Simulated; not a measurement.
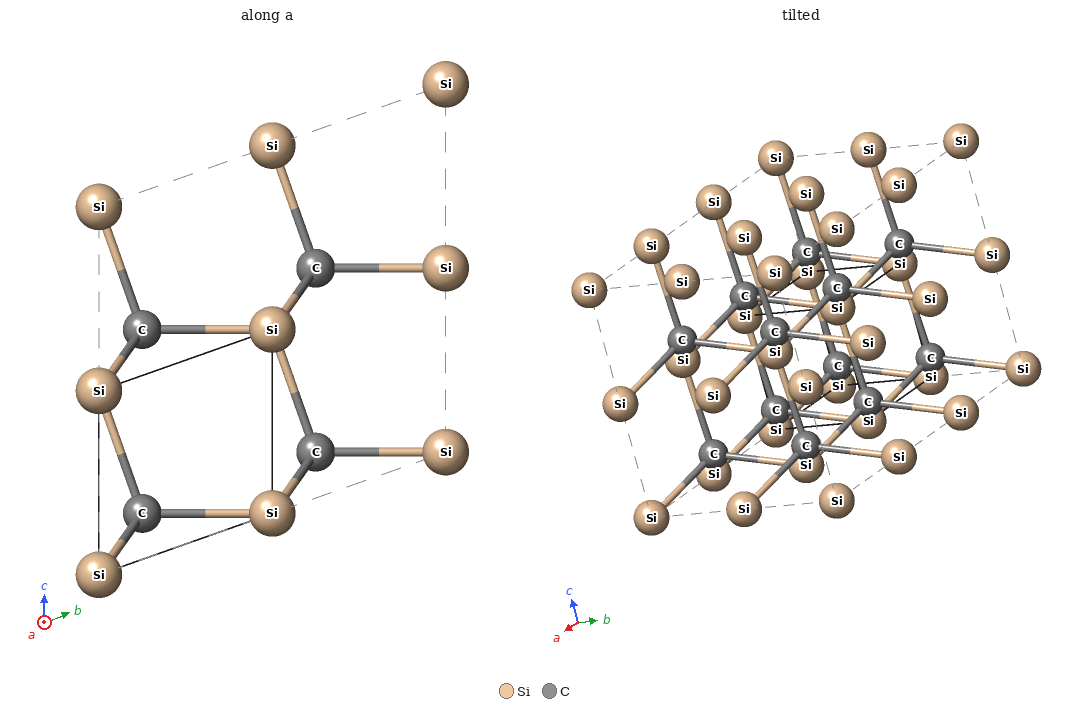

An orthographic ball-and-stick view of the structure, along the a axis and slightly off an axis. Solid lines give the simulation cell, repeated here 3×2×2 times.

Here is the input:
```yaml
crystal:
  lattice:
    - [0.0, 2.178052351, 2.178052351]
    - [2.178052351, 0.0, 2.178052351]
    - [2.178052351, 2.178052351, 0.0]
  atoms:
    - { symbol: Si, position: [0.0, 0.0, 0.0] }
    - { symbol: C, position: [0.25, 0.25, 0.25] }
kpoints:
  mp_grid: { grid: [8, 8, 8] }
hamiltonian:
  xc: r2scan
scf:
  occupations: { method: fixed }
dielectric: {}
```
Run as:
```sh
dft run input.yaml --threads 2 --pin off --max-ram 20275MiB --backend cpu --events-out ev --progress --plain --runs-dir out
```

Electronic-structure method: DFT, r2SCAN, plane waves, PAW. Parameters: 500 eV cutoff, an 8×8×8 k-point grid, no spin polarisation.

> Predict the gap.

A semiconductor at this level, with a gap of 1.71 eV, indirect; the smallest direct gap is 5.05 eV.

> What is the mean of the ε∞ tensor's diagonal?

ε∞ averages 6.5.

Origin of the cell: a structure type filled with these elements by a generator (whether the compound takes this form wasn't checked). Earlier steps of the study may have refined or changed the cell and positions. The program was used for an electronic-structure calculation on it.

Timing: the run behind this (2 atoms in its input) took 12 s on 2 threads of AMD EPYC 7R13 (Zen 3), with a peak memory of 0.73 GiB. The host was shared with other jobs. The program was a development build.
